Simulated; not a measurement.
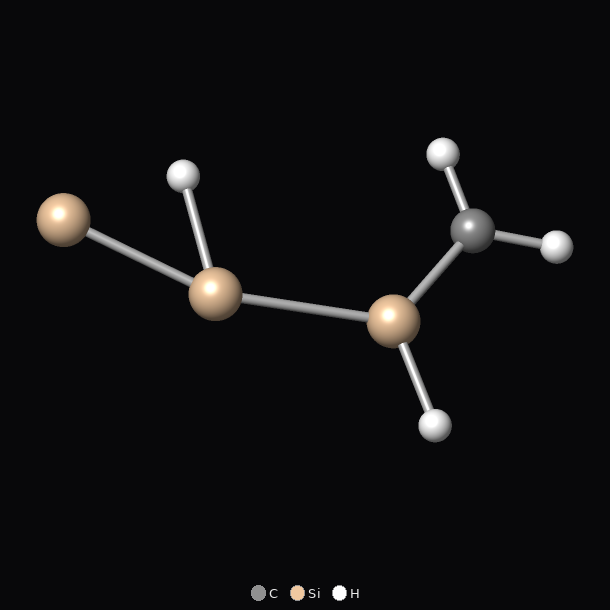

The picture shows a molecular structure as a ball-and-stick model.

Computed geometry: PBE0-D4/def2-TZVP optimisation. No frequency run is at hand to confirm it as a minimum.

**Give the formula.**

CH₄Si₃, 8 atoms: 1 carbon, 4 hydrogen and 3 silicon.

**Which point group does it belong to?**

Cs.

The parts below concern this one geometry. Atoms keep their numbers from picture to picture.

**Shape**

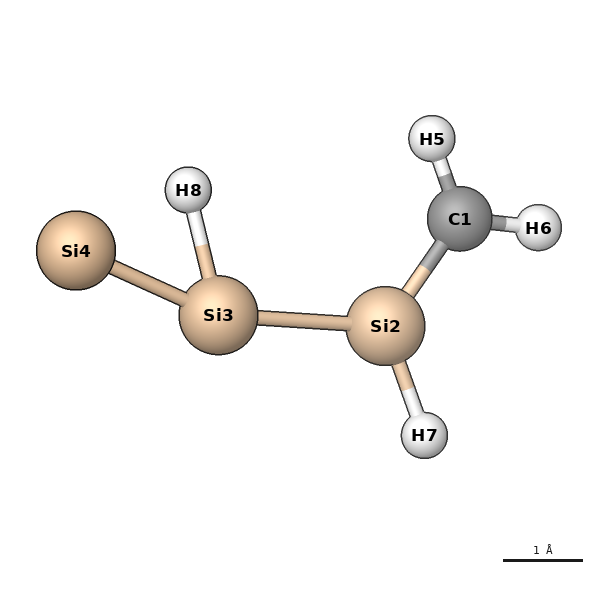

Numbered structure. No frequency run is at hand to confirm it as a minimum.

What are the angles Si2–C1–H5, Si2–C1–H6, H5–C1–H6, C1–Si2–Si3, C1–Si2–H7, Si3–Si2–H7, Si2–Si3–Si4, Si2–Si3–H8, Si4–Si3–H8?

| angle | degrees |
| --- | --- |
| Si2–C1–H5 | 122.5 |
| Si2–C1–H6 | 121.3 |
| H5–C1–H6 | 116.1 |
| C1–Si2–Si3 | 123.8 |
| C1–Si2–H7 | 122.1 |
| Si3–Si2–H7 | 114.1 |
| Si2–Si3–Si4 | 160.6 |
| Si2–Si3–H8 | 107.6 |
| Si4–Si3–H8 | 53.0 |

**Electronic properties**

No frequency run is at hand to confirm it as a minimum. Properties computed with RKS PBE0-D4/def2-TZVPP.

Predict the main results.

- HOMO energy (Kohn–Sham orbital): −5.97 eV
- LUMO energy (Kohn–Sham orbital): −2.52 eV
- HOMO–LUMO gap: 3.45 eV
- dispersion correction: −20.1 kJ/mol

**Dipole moment**

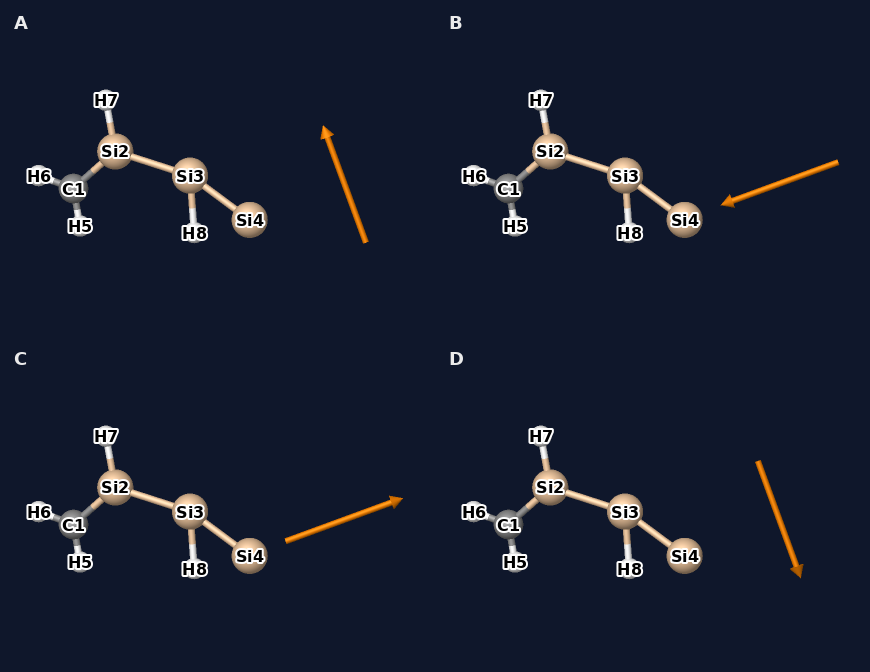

The same molecule four times, each with an arrow. No frequency run is at hand to confirm it as a minimum. Properties computed with RKS PBE0-D4/def2-TZVP.

**Which arrow points along the dipole moment, from the negative to the positive end?**

A. The dipole moment is 0.87 D; it points from the side of Si4, H8 to the side of H7 (the outermost atoms at the two ends).

**Charges**

The questions are on Mulliken charges. No frequency run is at hand to confirm it as a minimum. Method: RKS PBE0-D4/def2-TZVP.

**Which atom carries the highest charge (most positive or least negative)?**

H6 (0.16 e).

**And the lowest?**

C1 (−0.46 e).

List the Mulliken charges.

```json
{"atom": "C1", "value (e)": "−0.46"}
{"atom": "Si2", "value (e)": "0.12"}
{"atom": "Si3", "value (e)": "−0.03"}
{"atom": "Si4", "value (e)": "−0.05"}
{"atom": "H5", "value (e)": "0.15"}
{"atom": "H6", "value (e)": "0.16"}
{"atom": "H7", "value (e)": "0.02"}
{"atom": "H8", "value (e)": "0.08"}
```

Mulliken values depend strongly on the basis set and can even reverse the polarity of a bond.

Wall time of the runs with 8 atoms in the input: PBE0-D4/def2-TZVPP, 5.5 s; PBE0-D4/def2-TZVP, 58 s. They ran on 2 threads of Intel Xeon Platinum 8259CL. Launch command: `dft run in.yaml --threads 2 --pin off --events-out ev --progress --plain --max-ram 4352MiB`. This isn't a like-for-like benchmark. The hosts were shared, and the program was a development build.
